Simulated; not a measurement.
# Phonon sideband

A model of a colour centre with displaced harmonic modes; the modes are chosen for illustration and stand for no material. The left panel shows one vibration and how strongly an electronic transition excites it, the right one the spectrum that follows at 77 K. The transition without any vibration lies at 4.640 eV (dashed).

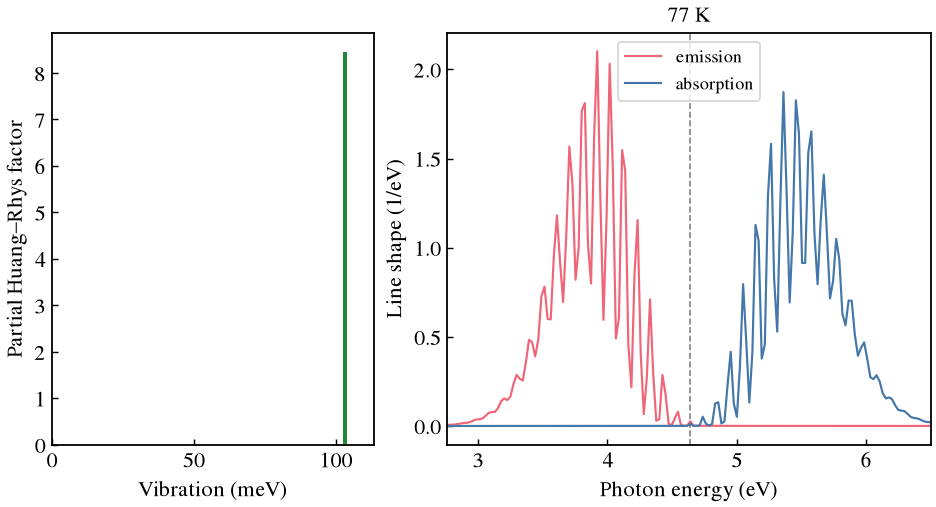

The Huang–Rhys factor is 8.45, the mean number of quanta that the transition leaves behind at low temperature, and the relaxation energy 0.87 eV. At absolute zero the zero-phonon line has a share exp(−8.45) = 0.00021 of the line shape, before the factor of the photon energy that emission and absorption add, so the spectrum is all sideband. Emission peaks at 3.922 eV and absorption at 5.362 eV, on either side of the zero-phonon line.

Unless a measurement is named, the values are calculated.

Run time: 0.36 s on 1 thread of Arm Neoverse N1, shared host (sum-sidebands (post-processing)).
